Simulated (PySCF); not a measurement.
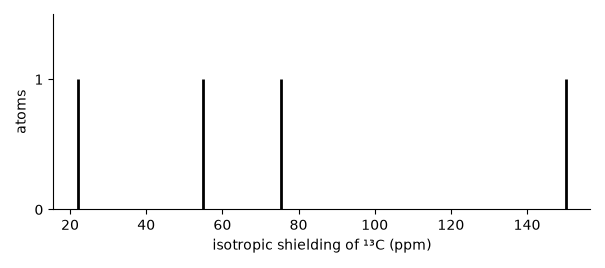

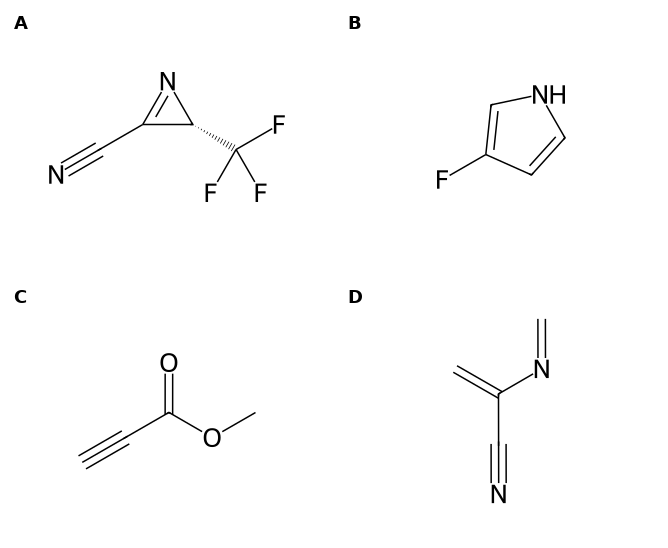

The sticks are computed shieldings of one of the molecules, for one fixed geometry (GFN2-xTB) with near-equal lines merged to their mean. Low shielding means a high chemical shift. Method: GIAO PBE0/pcSseg-1 NMR shielding, non-relativistic, gas phase (PySCF 2.14.0).

### Match the spectrum to a structure.

A, `N#CC1=N[C@@H]1C(F)(F)F`. Its 4 C atoms give lines at 22.0, 54.8, 75.5, 150.2 ppm.

Run times: 4 timed runs behind this (PBE0/pcSseg-1 NMR shielding; inputs of 10 atoms) took 8.1 to 19 s of wall time each, on one thread (processor not recorded).
